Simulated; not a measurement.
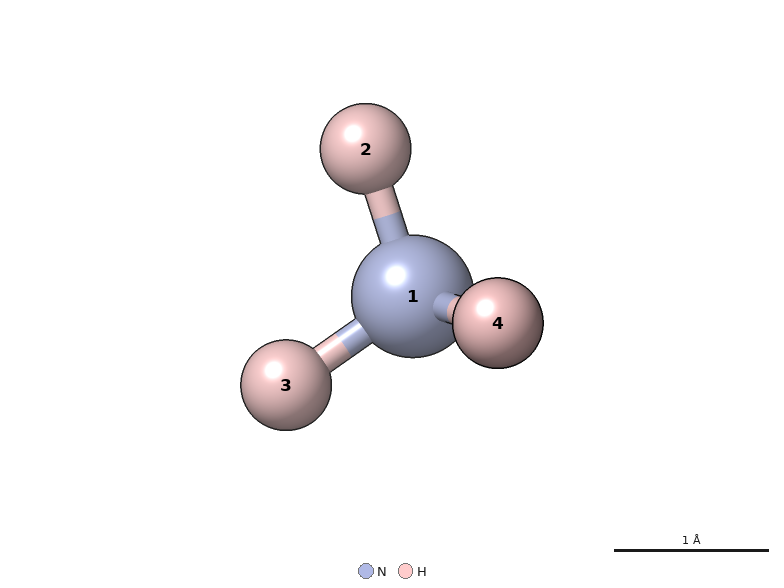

Orthographic view with a scale bar. The computed structure is the end point of a PBE0-D4/def2-TZVP optimisation.

Reconstruct the coordinates (Å) as seen: x to the right, y up, z towards the viewer, origin at the mean of the atomic positions.

```xyz
4
NH3
N    0.14  -0.05  -0.24
H   -0.16   0.91  -0.19
H   -0.68  -0.63  -0.17
H    0.70  -0.23   0.59
```

The PBE0-D4/def2-TZVP relaxation behind this (4 atoms in its input) took 0.4 s (wall time) on 8 threads of Arm Neoverse V2. The host was shared, and the program was a development build.
